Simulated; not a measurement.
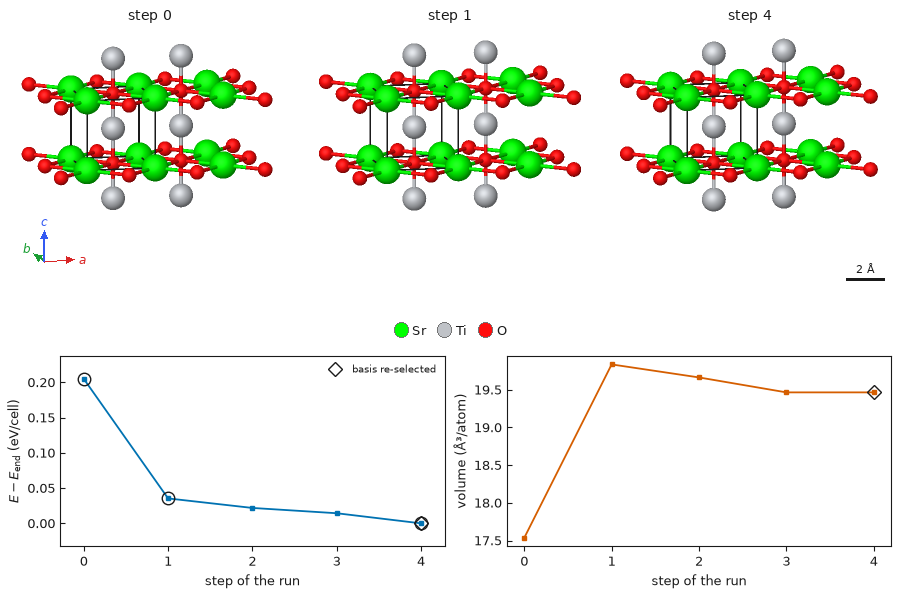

Frames of a relaxation of solid SrTiO (a generated structure, set up in P4/mmm) (coarse preliminary run), marked on the history of the run. A ball-and-stick model of the cell of the calculation, repeated 2 × 1 × 1 with one cell outlined, seen slightly off an axis.

The calculation used DFT PBE, scalar-relativistic, plane waves, PAW.

The input:
```yaml
crystal:
  lattice:
    - [3.7292651, 0.0, 0.0]
    - [0.0, 3.7292651, 0.0]
    - [0.0, 0.0, 3.78276019]
  atoms:
    - { symbol: Sr, position: [0.0, 0.0, 0.0] }
    - { symbol: Ti, position: [0.5, 0.5, 0.5], spin: 1.0 }
    - { symbol: O, position: [0.5, 0.5, 0.0] }
basis:
  ecutwfc: 420
kpoints:
  mp_grid: { grid: [6, 6, 6] }
hamiltonian:
  xc: pbe
scf:
  occupations: { method: gaussian, width: 0.1 }
  lower_state_search: "off"
output:
  forces: true
  stress: true
  eigenvalues: true
  populations: true
magnetization:
  spin_polarized: true
relax:
  adjacent_minimum: "off"
  f_tol: 0.04
  max_steps: 70
  cell: { stress_tol: 0.4 }
```

Run as
```bash
dft run input.yaml --threads 1 --pin off --max-ram 2560MiB --backend cpu --events-out ev --progress --plain --runs-dir out
```

> Describe the path.

No atom moves by more than 0.005 Å relative to the cell. The drawn cell changes as follows: a = b 3.729 → 3.841 Å (+3.0 %), c 3.783 → 3.958 Å (+4.6 %); the volume changes by +11.0 %. Near-neighbour distances that change, for instance: Sr1–Ti2 3.245 → 3.361 Å, Ti2–O3 1.891 → 1.979 Å, Sr1–O3 2.637 → 2.716 Å. The space group stays P4/mmm (No. 123). The energy falls by 0.205 eV per cell of the calculation in 3 accepted moves (4 points after the start). All forces vanish by symmetry, so only the cell relaxes. The pressure goes from 10.92 to 0.20 GPa. The SCF was repeated once at an unchanged geometry on a basis and grid sized afresh for the cell, which shifted the energy by 14.3 meV per cell of the calculation at most. The run took 40 s on 1 thread of Arm Neoverse V2 (shared host), peak memory 0.38 GiB. Energy changes below include the shifts from bases selected anew. From step 0 to 1: volume +13.1 %, energy −0.170 eV per cell of the calculation. From step 1 to 4: volume −1.9 %, energy −35.4 meV per cell of the calculation.

```csv
step,"E − E(0), meV/atom","pressure, GPa","volume, Å³/atom",note
0,0.00,10.92,17.536,
1,-56.52,0.59,19.836,
2,-61.03,0.31,19.663,
3,-63.53,-0.18,19.465,
4,-68.31,0.20,19.465,"same geometry, new basis"
```
